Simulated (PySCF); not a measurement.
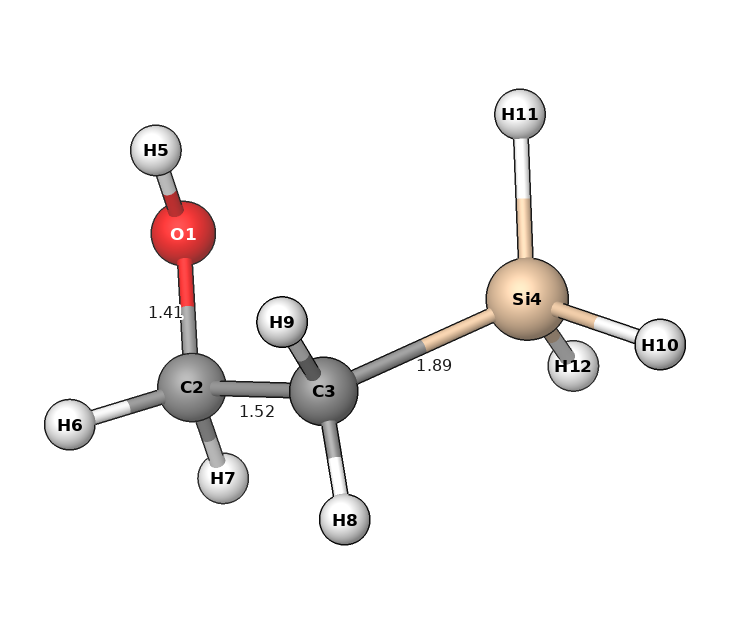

Bond lengths are marked in Å; every bond is drawn as one stick. Computed geometry: PBE0-D3(BJ)/def2-SVP optimisation. No frequency run is at hand to confirm it as a minimum.

> Which of the marked bonds are single, double, triple or aromatic?

O1–C2 single; C2–C3 single; C3–Si4 single.

> Give the structure as SMILES.

OCC[SiH3]

The PBE0-D3(BJ)/def2-SVP geometry optimisation behind this (12 atoms in its input) needed 15 s of wall time on one thread (processor not recorded).
